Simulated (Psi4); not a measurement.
# Frequency calculation, with input and output: SiNH4O (part 1 of 3)

The run: frequency calculation of SiNH4O, multiplicity 2, SMILES N[SiH]O. Method and program: HF/aug-cc-pVDZ, UHF (Psi4 1.11).

The geometry was optimised with hf/aug-cc-pVDZ.

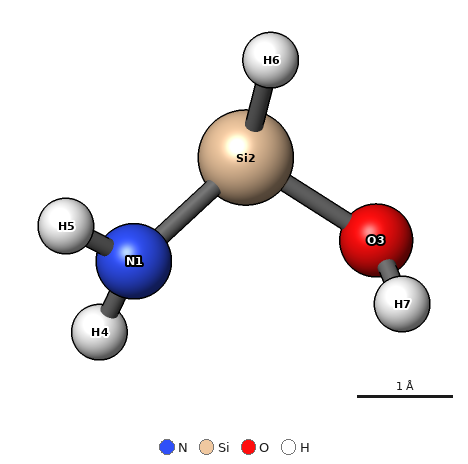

*The structure as given in the input (ball-and-stick view, seen at a tilt; atoms are numbered from 1 in the order of the input).*

Bond lengths as drawn: H–N 1.00 Å, H–O 0.94 Å, H–Si 1.49 Å, N–Si 1.74 Å and O–Si 1.67 Å.

## Input file (run.py)
```python
import psi4

psi4.set_memory(1600000000)
psi4.set_num_threads(1)
psi4.set_output_file('output.dat', False)

with open('h4nosi.xyz') as f:
    atoms = ''.join(f.readlines()[2:])
geom = psi4.geometry('0 2\n' + atoms + '')

psi4.set_options(dict(basis='aug-cc-pVDZ', reference='uhf', t=298.15, rotational_symmetry_number=1))

e_tot, wfn = psi4.frequencies("scf", return_wfn=True)
print(f'scf energy: {e_tot:.10f} Eh')
print('wavenumbers / cm^-1:', wfn.frequencies().np.round(1))
for k in ('ZPVE', 'ENTHALPY', 'GIBBS FREE ENERGY'):
    print(f'{k}: {psi4.variable(k):.8f} Eh')
for k, v in sorted(psi4.core.scalar_variables().items()):
    print(f'{k:45s} {v:18.10f}')
```

## File h4nosi.xyz
```
7
H4NOSi
N     -0.721699     0.683764    -0.558396
Si     0.252624     0.151381     0.785281
O      1.574663    -0.684658     0.189539
H     -0.337523     1.319568    -1.228521
H     -1.689357     0.883759    -0.401794
H     -0.636345    -0.710147     1.621306
H      1.421862    -1.265068    -0.539276
```

Hardware: 1 thread of INTEL XEON PLATINUM @ 2.30GHz (Emerald Rapids), 24 GiB of memory available, shared host.

Launched with:
```bash
python run.py
```

## Output
```
Psi4 1.11 release

gradient() will perform analytic gradient computation.

   => Loading Basis Set <=

    Name: AUG-CC-PVDZ
    Role: ORBITAL
    Keyword: BASIS

         ---------------------------------------------------------
                                   SCF
                              UHF Reference
                        1 Threads,   1525 MiB Core
         ---------------------------------------------------------

  ==> Geometry <==

    Molecular point group: c1
    Full point group: C1

    Geometry (in Angstrom), charge = 0, multiplicity = 2:

       Center              X                  Y                   Z               Mass
    ------------   -----------------  -----------------  -----------------  -----------------
         N           -1.058716217067     0.633949256024    -0.826588035773    14.003074004430
         SI          -0.084393217067     0.101566256024     0.517088964227    27.976926534650
         O            1.237645782933    -0.734472743976    -0.078653035773    15.994914619570
         H           -0.674540217067     1.269753256024    -1.496713035773     1.007825032230
         H           -2.026374217067     0.833944256024    -0.669986035773     1.007825032230
         H           -0.973362217067    -0.759961743976     1.353113964227     1.007825032230
         H            1.084844782933    -1.314882743976    -0.807468035773     1.007825032230

  Running in c1 symmetry.

  Rotational constants: A =      0.78499  B =      0.24255  C =      0.19511 [cm^-1]
  Rotational constants: A =  23533.51692  B =   7271.60153  C =   5849.26063 [MHz]
  Nuclear repulsion =  110.113083408794381

  Charge       = 0
  Multiplicity = 2
  Electrons    = 33
  Nalpha       = 17
  Nbeta        = 16

  ==> Algorithm <==

  SCF Algorithm Type is DF.
  DIIS enabled.
  MOM disabled.
  Fractional occupation disabled.
  Guess Type is SAD.
  Energy threshold   = 1.00e-08
  Density threshold  = 1.00e-08
  Integral threshold = 1.00e-12

  ==> Primary Basis <==

  Basis Set: AUG-CC-PVDZ
    Blend: AUG-CC-PVDZ
    Number of shells: 49
    Number of basis functions: 109
    Number of Cartesian functions: 115
    Spherical Harmonics?: true
    Max angular momentum: 2

   => Loading Basis Set <=

    Name: (AUG-CC-PVDZ AUX)
    Role: JKFIT
    Keyword: DF_BASIS_SCF

  ==> Integral Setup <==

  DFHelper Memory: AOs need 0.041 GiB; user supplied 1.118 GiB.
  SCF_SUBTYPE=INCORE selected. In-core MEM_DF algorithm will be used.
  Using in-core AOs.

  ==> MemDFJK: Density-Fitted J/K Matrices <==

    J tasked:                   Yes
    K tasked:                   Yes
    wK tasked:                   No
    Memory [MiB]:              1144
    Algorithm:                 Core
    Schwarz Cutoff:           1E-12
    Mask sparsity (%):       0.0000
    Fitting Condition:        1E-10

   => Auxiliary Basis Set <=

  Basis Set: (AUG-CC-PVDZ AUX)
    Blend: AUG-CC-PVDZ-JKFIT
    Number of shells: 144
    Number of basis functions: 428
    Number of Cartesian functions: 492
    Spherical Harmonics?: true
    Max angular momentum: 3

  Minimum eigenvalue in the overlap matrix is 6.3708892391E-04.
  Reciprocal condition number of the overlap matrix is 7.0047263196E-05.
    Using symmetric orthogonalization.

  ==> Pre-Iterations <==

  SCF Guess: Superposition of Atomic Densities via on-the-fly atomic UHF (no occupation information).

   -------------------------
    Irrep   Nso     Nmo
   -------------------------
     A        109     109
   -------------------------
    Total     109     109
   -------------------------

  ==> Iterations <==

                           Total Energy        Delta E     RMS |[F,P]|

   @DF-UHF iter SAD:  -419.69543430107797   -4.19695e+02   0.00000e+00
   @DF-UHF iter   1:  -420.44033395583727   -7.44900e-01   5.76323e-03 DIIS/ADIIS
   @DF-UHF iter   2:  -420.56077072997141   -1.20437e-01   3.54617e-03 DIIS/ADIIS
   @DF-UHF iter   3:  -420.62023622500709   -5.94655e-02   4.07064e-04 DIIS/ADIIS
   @DF-UHF iter   4:  -420.62225222181229   -2.01600e-03   1.18783e-04 DIIS/ADIIS
   @DF-UHF iter   5:  -420.62241376745101   -1.61546e-04   4.86766e-05 DIIS
   @DF-UHF iter   6:  -420.62244855870836   -3.47913e-05   1.63910e-05 DIIS
   @DF-UHF iter   7:  -420.62245512413301   -6.56542e-06   6.42189e-06 DIIS
   @DF-UHF iter   8:  -420.62245638260333   -1.25847e-06   2.12515e-06 DIIS
   @DF-UHF iter   9:  -420.62245651421074   -1.31607e-07   7.34488e-07 DIIS
   @DF-UHF iter  10:  -420.62245652809202   -1.38813e-08   2.86914e-07 DIIS
   @DF-UHF iter  11:  -420.62245653045699   -2.36497e-09   1.02834e-07 DIIS
   @DF-UHF iter  12:  -420.62245653077457   -3.17584e-10   4.15195e-08 DIIS
   @DF-UHF iter  13:  -420.62245653082886   -5.42855e-11   1.59859e-08 DIIS
   @DF-UHF iter  14:  -420.62245653083630   -7.44649e-12   6.69472e-09 DIIS
  Energy and wave function converged.

  ==> Post-Iterations <==

   @Spin Contamination Metric:   4.685756352E-03
   @S^2 Expected:                7.500000000E-01
   @S^2 Observed:                7.546857564E-01
   @S   Expected:                5.000000000E-01
   @S   Observed:                5.000000000E-01

    Orbital Energies [Eh]
    ---------------------

    Alpha Occupied:

       1A    -68.827974     2A    -20.562763     3A    -15.556896
       4A     -6.168438     5A     -4.279225     6A     -4.272490
       7A     -4.271510     8A     -1.343026     9A     -1.153148
      10A     -0.754737    11A     -0.674570    12A     -0.658380
      13A     -0.557390    14A     -0.540423    15A     -0.493587
      16A     -0.455767    17A     -0.317000

    Alpha Virtual:

      18A      0.033151    19A      0.049637    20A      0.055052
      21A      0.058384    22A      0.076850    23A      0.081946
      24A      0.087080    25A      0.138896    26A      0.160626
      27A      0.173470    28A      0.188505    29A      0.201522
      30A      0.205228    31A      0.218207    32A      0.236157
      33A      0.243209    34A      0.251899    35A      0.269879
      36A      0.280595    37A      0.307786    38A      0.318529
      39A      0.353167    40A      0.362245    41A      0.373601
      42A      0.407802    43A      0.419424    44A      0.424554
      45A      0.462088    46A      0.473709    47A      0.499253
      48A      0.510975    49A      0.516888    50A      0.532671
      51A      0.545763    52A      0.579560    53A      0.584154
      54A      0.622229    55A      0.630409    56A      0.638639
      57A      0.677020    58A      0.692032    59A      0.709945
      60A      0.726446    61A      0.756884    62A      0.818129
      63A      0.837182    64A      0.839368    65A      0.883006
      66A      0.938705    67A      0.993367    68A      1.024380
      69A      1.040955    70A      1.092544    71A      1.156044
      72A      1.175663    73A      1.215178    74A      1.242867
      75A      1.297833    76A      1.370059    77A      1.394506
      78A      1.410743    79A      1.428922    80A      1.572307
      81A      1.626805    82A      1.697578    83A      1.946585
      84A      1.960022    85A      1.988523    86A      2.024086
      87A      2.081890    88A      2.122272    89A      2.181643
      90A      2.207277    91A      2.270654    92A      2.301922
      93A      2.343132    94A      2.364153    95A      2.447199
      96A      2.513188    97A      2.535098    98A      2.725239
      99A      2.754961   100A      2.772757   101A      2.909437
     102A      2.955695   103A      3.311904   104A      3.546852
     105A      3.690926   106A      3.718804   107A      3.752568
     108A      3.765587   109A      4.263556

    Beta Occupied:

       1A    -68.822660     2A    -20.560677     3A    -15.552615
       4A     -6.159850     5A     -4.269227     6A     -4.268509
       7A     -4.260378     8A     -1.336830     9A     -1.140602
      10A     -0.729521    11A     -0.669440    12A     -0.648657
      13A     -0.547286    14A     -0.529491    15A     -0.474742
      16A     -0.420179

    Beta Virtual:

      17A      0.029755    18A      0.049078    19A      0.051721
      20A      0.055965    21A      0.071950    22A      0.080537
      23A      0.084421    24A      0.098342    25A      0.159893
      26A      0.165877    27A      0.183684    28A      0.192660
      29A      0.203559    30A      0.220011    31A      0.230890
      32A      0.242810    33A      0.247469    34A      0.263019
      35A      0.278265    36A      0.288310    37A      0.315825
      38A      0.321329    39A      0.359630    40A      0.371112
      41A      0.389331    42A      0.422170    43A      0.425748
      44A      0.440021    45A      0.468560    46A      0.480024
      47A      0.502951    48A      0.516739    49A      0.520493
      50A      0.537282    51A      0.556878    52A      0.584901
      53A      0.591021    54A      0.634378    55A      0.638976
      56A      0.647259    57A      0.683742    58A      0.697684
      59A      0.728984    60A      0.733458    61A      0.764306
      62A      0.834745    63A      0.843222    64A      0.870039
      65A      0.903044    66A      0.941825    67A      1.000403
      68A      1.033664    69A      1.055164    70A      1.100036
      71A      1.159771    72A      1.181094    73A      1.220539
      74A      1.249490    75A      1.301530    76A      1.376955
      77A      1.408712    78A      1.414124    79A      1.437059
      80A      1.579972    81A      1.630410    82A      1.699755
      83A      1.953602    84A      1.961933    85A      1.995174
      86A      2.030924    87A      2.086017    88A      2.124977
      89A      2.184492    90A      2.210128    91A      2.273581
      92A      2.308889    93A      2.347326    94A      2.366714
      95A      2.449439    96A      2.516110    97A      2.541664
      98A      2.729739    99A      2.762446   100A      2.779696
     101A      2.913013   102A      2.959268   103A      3.314604
     104A      3.548635   105A      3.692473   106A      3.721409
     107A      3.754287   108A      3.768475   109A      4.266155

    Final Occupation by Irrep:
              A
    DOCC [    16 ]
    SOCC [     1 ]
    NA   [    17 ]
    NB   [    16 ]

  @DF-UHF Final Energy:  -420.62245653083630

   => Energetics <=

    Nuclear Repulsion Energy =            110.1130834087943811
    One-Electron Energy =                -800.1930905548774717
    Two-Electron Energy =                 269.4575506152467597
    Total Energy =                       -420.6224565308363026

  UHF NO Occupations:
  HONO-2 :   15  A 1.9994873
  HONO-1 :   16  A 1.9983737
  HONO-0 :   17  A 1.0000000
  LUNO+0 :   18  A 0.0016263
  LUNO+1 :   19  A 0.0005127
  LUNO+2 :   20  A 0.0000909
  LUNO+3 :   21  A 0.0000356

Computation Completed

Properties will be evaluated at   0.000000,   0.000000,   0.000000 [a0]

Properties computed using the SCF density matrix

 Multipole Moments:

 ------------------------------------------------------------------------------------
     Multipole            Electronic (a.u.)      Nuclear  (a.u.)        Total (a.u.)
 ------------------------------------------------------------------------------------

 L = 1.  Multiply by 2.5417464519 to convert [e a0] to [Debye]
 Dipole X            :          1.7945552           -2.4203313           -0.6257761
 Dipole Y            :          0.1953624            0.0238927            0.2192551
 Dipole Z            :          1.0108409           -1.5063917           -0.4955508
 Magnitude           :                                                    0.8277917

 ------------------------------------------------------------------------------------

	total time  =          1 seconds =       0.02 minutes

         ------------------------------------------------------------
                                   SCF GRAD
         ------------------------------------------------------------

  ==> Geometry <==

    Molecular point group: c1
    Full point group: C1

    Geometry (in Angstrom), charge = 0, multiplicity = 2:

       Center              X                  Y                   Z               Mass
    ------------   -----------------  -----------------  -----------------  -----------------
         N           -1.058716217067     0.633949256024    -0.826588035773    14.003074004430
         SI          -0.084393217067     0.101566256024     0.517088964227    27.976926534650
         O            1.237645782933    -0.734472743976    -0.078653035773    15.994914619570
         H           -0.674540217067     1.269753256024    -1.496713035773     1.007825032230
         H           -2.026374217067     0.833944256024    -0.669986035773     1.007825032230
         H           -0.973362217067    -0.759961743976     1.353113964227     1.007825032230
         H            1.084844782933    -1.314882743976    -0.807468035773     1.007825032230

  Nuclear repulsion =  110.113083408794381

  ==> Basis Set <==

  Basis Set: AUG-CC-PVDZ
    Blend: AUG-CC-PVDZ
    Number of shells: 49
    Number of basis functions: 109
    Number of Cartesian functions: 115
    Spherical Harmonics?: true
    Max angular momentum: 2

  ==> DFJKGrad: Density-Fitted SCF Gradients <==

    Gradient:                    1
    J tasked:                  Yes
    K tasked:                  Yes
    wK tasked:                  No
    Integrals threads:           1
    Memory [MiB]:             1144
    Schwarz Cutoff:          1E-12
    Fitting Condition:       1E-10

   => Auxiliary Basis Set <=

  Basis Set: (AUG-CC-PVDZ AUX)
    Blend: AUG-CC-PVDZ-JKFIT
    Number of shells: 144
    Number of basis functions: 428
    Number of Cartesian functions: 492
    Spherical Harmonics?: true
    Max angular momentum: 3

  -Total Gradient:
     Atom            X                  Y                   Z
    ------   -----------------  -----------------  -----------------
       1        0.000013624372    -0.000004297637    -0.000030880357
       2        0.000153049936    -0.000070005167     0.000006432403
       3       -0.000150742098    -0.000000785674    -0.000001143889
       4       -0.000050964766     0.000033549203     0.000002051765
       5       -0.000005228903    -0.000003526082    -0.000014879125
       6       -0.000019055834     0.000019705749     0.000007451479
       7        0.000059317290     0.000025359608     0.000030967723

	total time  =          1 seconds =       0.02 minutes

  Based on options and gradient (rms=5.44E-05), recommend projecting translations and projecting rotations.
hessian() will perform analytic frequency computation.

   => Loading Basis Set <=

    Name: AUG-CC-PVDZ
    Role: ORBITAL
    Keyword: BASIS

         ---------------------------------------------------------
                                   SCF
                              UHF Reference
                        1 Threads,   1525 MiB Core
         ---------------------------------------------------------

  ==> Geometry <==

    Molecular point group: c1
    Full point group: C1

    Geometry (in Angstrom), charge = 0, multiplicity = 2:

       Center              X                  Y                   Z               Mass
    ------------   -----------------  -----------------  -----------------  -----------------
         N           -1.058716217067     0.633949256024    -0.826588035773    14.003074004430
         SI          -0.084393217067     0.101566256024     0.517088964227    27.976926534650
         O            1.237645782933    -0.734472743976    -0.078653035773    15.994914619570
         H           -0.674540217067     1.269753256024    -1.496713035773     1.007825032230
         H           -2.026374217067     0.833944256024    -0.669986035773     1.007825032230
         H           -0.973362217067    -0.759961743976     1.353113964227     1.007825032230
         H            1.084844782933    -1.314882743976    -0.807468035773     1.007825032230

  Running in c1 symmetry.

  Rotational constants: A =      0.78499  B =      0.24255  C =      0.19511 [cm^-1]
  Rotational constants: A =  23533.51692  B =   7271.60153  C =   5849.26063 [MHz]
  Nuclear repulsion =  110.113083408794381

  Charge       = 0
  Multiplicity = 2
  Electrons    = 33
  Nalpha       = 17
  Nbeta        = 16

  ==> Algorithm <==

  SCF Algorithm Type is DF.
  DIIS enabled.
  MOM disabled.
  Fractional occupation disabled.
  Guess Type is SAD.
  Energy threshold   = 1.00e-08
  Density threshold  = 1.00e-08
  Integral threshold = 1.00e-12

  ==> Primary Basis <==
```

Timing: the Psi4 run behind this (7 atoms in its input) needed 86 s of wall time on one thread of Intel Xeon Platinum 8581C (Emerald Rapids). The machine was shared with other jobs.
